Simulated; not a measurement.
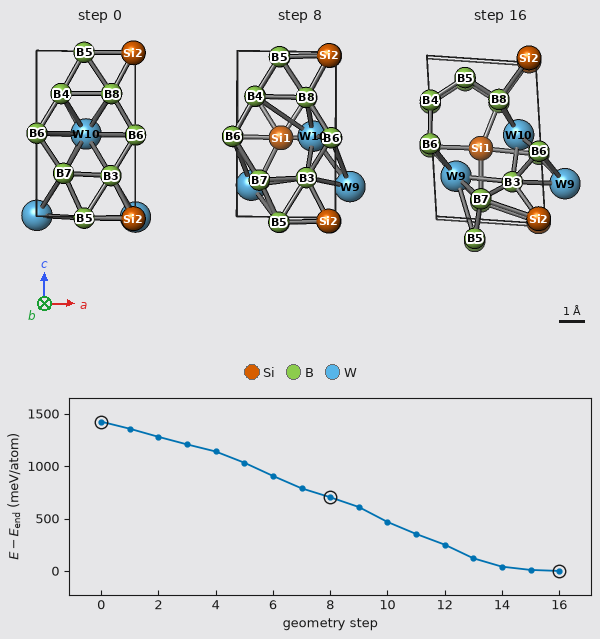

Frames of a relaxation of solid SiB₃W (a generated structure, set up in P1) (coarse preliminary run), marked on the history of the run. A ball-and-stick model of the cell of the calculation, seen along the b axis.

The calculation used DFT PBE, scalar-relativistic, plane waves, PAW. Settings: plane-wave cutoff 420 eV; k-point mesh 6 × 6 × 4; occupations gaussian; smearing width 0.2 eV; no spin polarisation; cell and atoms relaxed; force threshold 0.025 eV/Å; at most 60 steps.

What happens along the run?

Answer. The run was cut off at its time limit before the relaxation converged, so the last structure is only a point on the way. After 16 geometry steps the energy has fallen by 1425 meV per atom. Largest force component: 4.8 eV/Å at the start, 0.25 eV/Å at the end. The pressure goes from −0.36 to 0.21 GPa. The largest move relative to the cell is that of W9, 1.85 Å along [2 0 3]. By element the largest moves are W 1.85 Å, B 1.17 Å, Si 0.49 Å. Cell: a 4.030 → 4.461 Å (+10.7 %), b 4.586 → 3.897 Å (−15.0 %), c 6.777 → 6.590 Å (−2.8 %), α 90.8° → 94.2°, β 91.0° → 97.4°, γ 88.0° → 88.3°. Volume −9.5 %. Near-neighbour distances that change, for instance: Si1–W9 4.398 → 2.470 Å, Si1–W9 (another image) 4.462 → 2.539 Å, B5–W9 3.040 → 4.887 Å, B4–W10 4.185 → 2.403 Å. New bonds form: B4–W10 (4.01 → 2.34 Å), B4–W10 (4.19 → 2.40 Å), B6–W9 (4.02 → 2.43 Å), W9–W10 (3.96 → 2.75 Å). Bonds break: Si1–B4 (1.94 → 2.76 Å). Bond angles that change, for instance: Si1–B7–Si2 174.4° → 103.6°, Si1–B7–W9 130.8° → 64.7°, B7–B3–W10 71.2° → 134.2°. The space group stays P1 (No. 1). The run took 9.7 min on 1 thread of Arm Neoverse V2 (shared host), peak memory 0.59 GiB. From step 0 to 8: W9 moves most (1.36 Å), volume −6.9 %, energy −721 meV per atom. From step 8 to 16: B7 moves most (1.11 Å), volume −2.8 %, energy −703 meV per atom.

```tsv
step	E − E(0), meV/atom	largest force component, eV/Å	pressure, GPa	volume, Å³/atom
0	0.00	4.8025	-0.36	12.515
1	-67.57	2.4160	-0.20	12.402
2	-144.79	1.9485	0.96	12.261
3	-217.05	3.0785	2.62	12.125
4	-284.68	3.9087	4.50	11.998
5	-391.52	3.9544	5.47	11.843
6	-517.60	2.9862	5.18	11.750
7	-636.14	1.8657	4.51	11.732
8	-721.25	1.6445	3.11	11.656
9	-814.32	2.4373	2.70	11.593
10	-956.80	2.5579	0.36	11.686
11	-1071.31	2.1668	0.35	11.651
12	-1173.53	1.3752	0.46	11.622
13	-1303.63	1.1611	0.74	11.487
14	-1383.66	0.7329	-0.85	11.484
15	-1414.86	0.7055	0.08	11.357
16	-1424.55	0.2515	0.21	11.328
```
